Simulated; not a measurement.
Pt₃Au₂Si₁₃P₂: single-point calculation

The run: single-point calculation of Pt₃Au₂Si₁₃P₂ (disordered cell, 20 atoms in the cell). Method and program: DFT, PBE, plane waves, PAW.

The run did not end well. Figures and captions count atoms from 1; the log counts them from 0 in places.

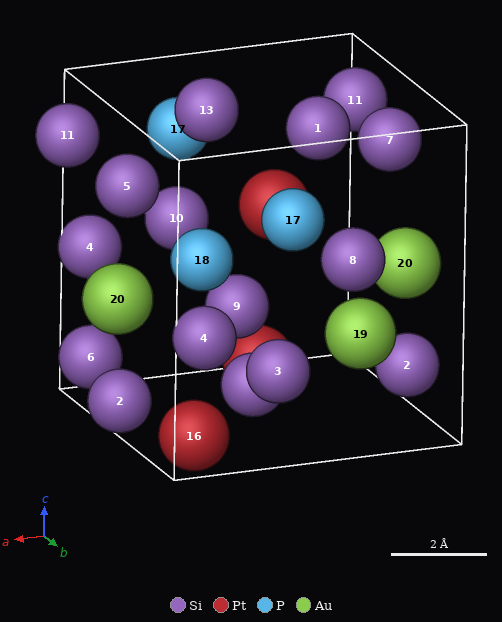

Fig. 1: The input geometry (spheres-only view of the cell of the calculation, seen at an oblique angle; atoms are numbered from 1 in the order of the input).

### What the run reported

- outcome: stopped at the time limit
- hardware: 2 threads of Arm Neoverse V1, 24 GiB of memory available, shared host
- wall time: 4.5 min (CPU time 9 min)
- peak memory: 1 GiB

### What went wrong

The input was spoiled on purpose: mixing far too strong (`scf.mixing`). Undamped mixing lets the charge slosh. The run was cut off by its time limit, so the output is incomplete.

### Input file
```yaml
crystal:
  lattice:
    - [6.479448, -0.002335, -0.033127]
    - [-0.002335, 6.784316, 0.146678]
    - [-0.033127, 0.146678, 7.156887]
  atoms:
    - { symbol: Si, position: [0.283722497, 0.4200042496, 0.855822229] }
    - { symbol: Si, position: [0.982956558, 0.4777862846, 0.0976871802] }
    - { symbol: Si, position: [0.6076306669, 0.9117663461, 0.2719550161] }
    - { symbol: Si, position: [0.907887612, 0.0147490049, 0.4390402836] }
    - { symbol: Si, position: [0.9487985793, 0.4306248081, 0.7530420245] }
    - { symbol: Si, position: [0.9409572318, 0.1169653035, 0.1269070334] }
    - { symbol: Si, position: [0.1612104119, 0.7365840606, 0.8967970343] }
    - { symbol: Si, position: [0.3343821978, 0.8655000496, 0.5773763609] }
    - { symbol: Si, position: [0.4935114336, 0.2653767502, 0.2780137454] }
    - { symbol: Si, position: [0.7031557481, 0.2519894293, 0.5728351384] }
    - { symbol: Si, position: [0.0217912582, 0.0887171531, 0.8213143222] }
    - { symbol: Si, position: [0.5513395841, 0.5565212538, 0.1219013628] }
    - { symbol: Si, position: [0.631345495, 0.3184897087, 0.9228387989] }
    - { symbol: Pt, position: [0.3570350504, 0.2354092574, 0.5714616114] }
    - { symbol: Pt, position: [0.3359994814, 0.0651611244, 0.0336822621] }
    - { symbol: Pt, position: [0.855494545, 0.80898562, 0.0694288675] }
    - { symbol: P, position: [0.5993762653, 0.9976659269, 0.7694998787] }
    - { symbol: P, position: [0.8129010438, 0.7465669198, 0.5968686716] }
    - { symbol: Au, position: [0.2511222966, 0.7338641586, 0.2991215091] }
    - { symbol: Au, position: [0.9851024214, 0.4520064507, 0.4091526921] }
basis:
  ecutwfc: 420
kpoints:
  mp_grid: { grid: [4, 4, 3] }
hamiltonian:
  xc: pbe
scf:
  occupations: { method: fermi_dirac, width: 0.2025 }
  mixing: { algorithm: anderson, beta: 0.95, ndim: 1, preconditioner: none }
  max_iter: 60
output:
  forces: true
  eigenvalues: true
  stress: true
```

Command:
```bash
dft run input.yaml --threads 2 --pin off --max-ram 5120MiB --backend cpu --events-out ev --progress --plain --runs-dir out
```

### Log
```
band count auto-derived: 101 (N_el = 154.0; filled up to band 77; 97 by the electrons, moments and atoms)
Engine: dft, aarch64-unknown-linux-gnu
Pseudopotentials: kind: paw
Pseudopotential: Si, paw, valence charge 4, recommended cutoff 420 eV (normal), Si.paw
Pseudopotential: Pt, paw, valence charge 18, recommended cutoff 420 eV (normal), Pt.paw
Pseudopotential: P, paw, valence charge 5, recommended cutoff 420 eV (normal), P.paw
Pseudopotential: Au, paw, valence charge 19, recommended cutoff 420 eV (normal), Au.paw
Functional definition: PBE
  parameter kappa = 0.804
  parameter beta = 0.06672455060314922
  exchange = pbe_x(kappa = kappa, mu = beta*pi^2/3)
  correlation = pbe_c(beta = beta)
Crystal: 20 atoms, lattice volume = 314.460 Å³
Basis set: ecut = 420 eV, 6147 PW (Γ), exchange–correlation on 90×96×96 points (8 copies of the dense FFT grid, shifted against one another)
Bands: 101, of which v1, the nominal top of the filled ones, is band 77 counted from 1 (76 counted from 0)
Symmetry: 1 space group operations
Space group: P1 (ITA 1), of the structure as read, at distance tolerance 6.8e-5 Å
k-points: 26 of 48 (time reversal used)
Non-local potential: Si, projectors of the file, l = 0: 2, l = 1: 2, l = 2: 2
Non-local potential: Pt, projectors of the file, l = 0: 3, l = 1: 2, l = 2: 2, l = 3: 1
Non-local potential: P, projectors of the file, l = 0: 2, l = 1: 2, l = 2: 2
Non-local potential: Au, projectors of the file, l = 0: 3, l = 1: 2, l = 2: 2, l = 3: 1
PAW form: soft (Blöchl's): semilocal exchange-correlation on the pseudo side does not see the compensation charge
PAW one-centre angular grid: Si, 110 points (default); XC on 64 Gauss nodes
PAW one-centre angular grid: Pt, 590 points (default); XC on 64 Gauss nodes
PAW one-centre angular grid: P, 110 points (default); XC on 64 Gauss nodes
PAW one-centre angular grid: Au, 590 points (default); XC on 64 Gauss nodes
Initial density: superposition of atomic densities (neutral atoms: chi_scale 0, normalization atom), corrected by the library's trained network
Initial wavefunctions: pseudopotential atomic-orbital guess
Functional: x = pbe(κ = 0.804, μ = 0.2195149727645171), c = pbe(β = 0.06672455060314922)
SCF iter   1: F=—  HF=-73637.411167 eV  |F-HF|=—  |Δ(HF+E_count)|=         —  Δρ=4.84e-3  dr2=1.02e-1  ethr=1.77e-3  ⟨swp⟩=7.2  Hψ=11655  notcnv=0
SCF iter   2: F=—  HF=-73637.637602 eV  |F-HF|=—  |Δ(HF+E_count)|=   2.26e-1  Δρ=9.25e-3  dr2=1.55e0  ethr=6.65e-5  ⟨swp⟩=3.3  Hψ=7097  notcnv=0
SCF iter   3: F=—  HF=-73643.487225 eV  |F-HF|=—  |Δ(HF+E_count)|=    5.85e0  Δρ=4.80e-2  dr2=4.43e1  ethr=6.65e-5  ⟨swp⟩=4.5  Hψ=11593  notcnv=0
SCF iter   4: F=—  HF=-73827.954947 eV  |F-HF|=—  |Δ(HF+E_count)|=    1.84e2  Δρ=2.69e-1  dr2=1.51e3  ethr=6.65e-5  ⟨swp⟩=14.5  Hψ=23991  notcnv=0  defer=42
SCF iter   5: F=—  HF=-78692.197537 eV  |F-HF|=—  |Δ(HF+E_count)|=    4.86e3  Δρ=1.14e0  dr2=2.38e4  ethr=6.65e-5  ⟨swp⟩=44.7  Hψ=96330  notcnv=8  defer=300
SCF iter   6: F=—  HF=-107890.258264 eV  |F-HF|=—  |Δ(HF+E_count)|=    2.92e4  Δρ=2.22e0  dr2=6.67e4  ethr=6.65e-5  ⟨swp⟩=46.0  Hψ=139554  notcnv=767  defer=483
```

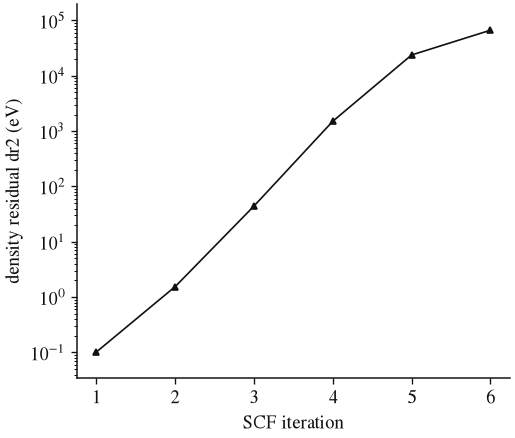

Fig. 2: Convergence of the self-consistent field: density residual dr2 against the SCF iteration. The run ended after 6 iterations.
